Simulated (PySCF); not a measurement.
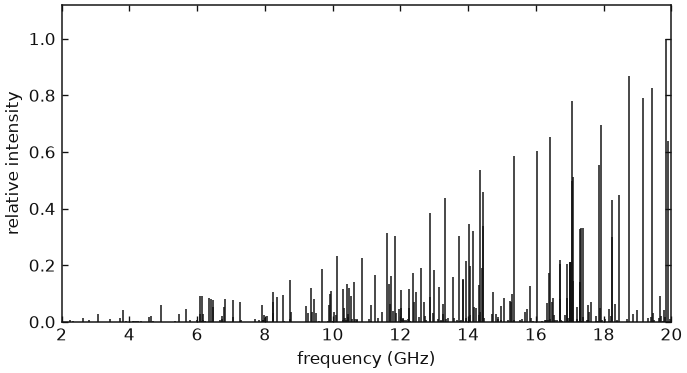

Simulated rotational absorption lines between 2 and 20 GHz at 3 K: rigid rotor with the equilibrium constants and dipole of one optimised conformer (PBE0-D3(BJ)/def2-SVP, PySCF), commonest isotopes; no centrifugal distortion, hyperfine structure, internal rotation or nuclear-spin weights; lines within 1 MHz of each other are summed.

Question: Which molecule gives this spectrum?
A. C₅H₆O, SMILES C=CC(=C)C=O
B. C₆H₅F₅, SMILES C=CC(=C)C(F)(F)C(F)(F)F
C. C₆H₉N, SMILES C=CC(=C)/C=N\C
D. C₈H₁₃N, SMILES C=CC(=C)N1CCCC1

Answer: Option C. Rotational constants A, B, C = 4.163, 1.916, 1.523 GHz, |μa|, |μb|, |μc| = 0.97, 1.19, 0.86 D.

Known limits of this run: coarse grid, loose stop and no frequency check, small forces are noise and the end may be a saddle.

Timing: 4 timed runs behind this (PBE0-D3(BJ)/def2-SVP geometry optimisation; inputs of 12 to 22 atoms) took 29 s to 4.7 min of wall time each, on one thread (processor not recorded).
